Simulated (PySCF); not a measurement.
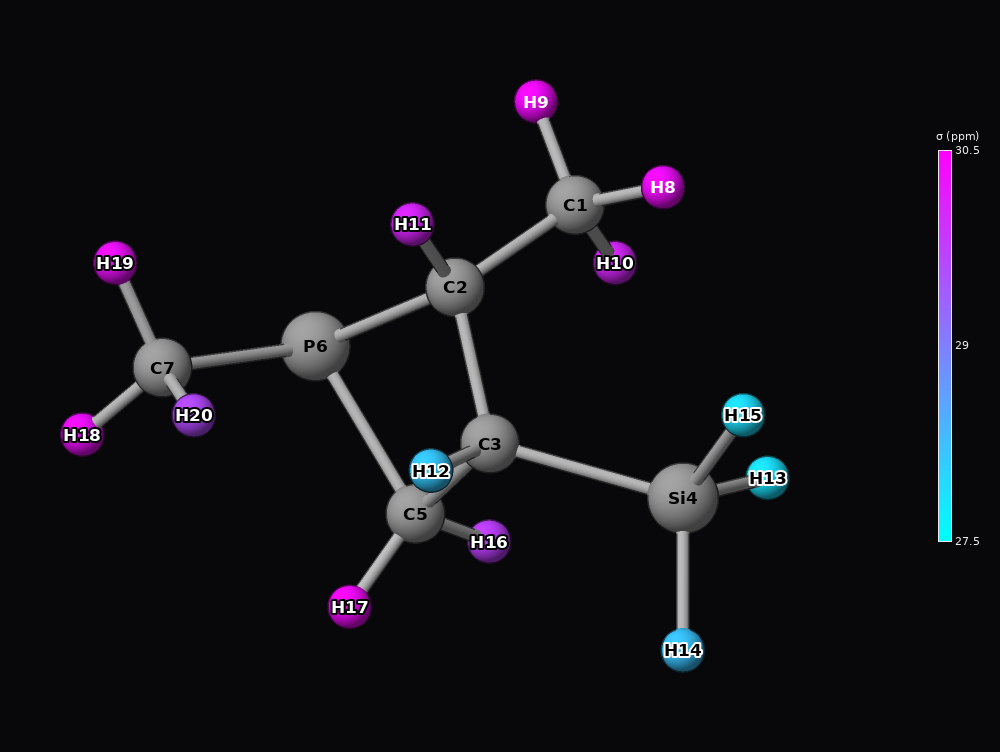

Atoms are coloured by their isotropic NMR shieldings (H only, the others grey). The computed structure is the end point of a GFN2-xTB optimisation. No frequency run is at hand to confirm it as a minimum. Method: GIAO PBE0/pcSseg-1 NMR shielding, non-relativistic, gas phase (PySCF 2.14.0).

Q: Which H atom is the most shielded (lowest chemical shift)?

A: H17 (30.39 ppm).

Q: Which H atom is the least shielded (highest chemical shift)?

A: H13 (27.82 ppm).

Q: How wide is the range of H shifts?

A: 2.57 ppm.

Give the isotropic NMR shieldings of the H atoms atom by atom.

```csv
atom,σ (ppm)
H8,30.35
H9,30.38
H10,30.04
H11,30.07
H12,28.14
H13,27.82
H14,28.19
H15,27.86
H16,29.74
H17,30.39
H18,30.32
H19,30.31
H20,29.63
```

The geometry is semi-empirical. Around P, Si such bond lengths and angles can be off by a tenth of an ångström or more and by several degrees, and values that hang on the shape move with them.

Cost: the PBE0/pcSseg-1 NMR shielding run behind this (20 atoms in its input) took 1.8 min on one thread (processor not recorded).
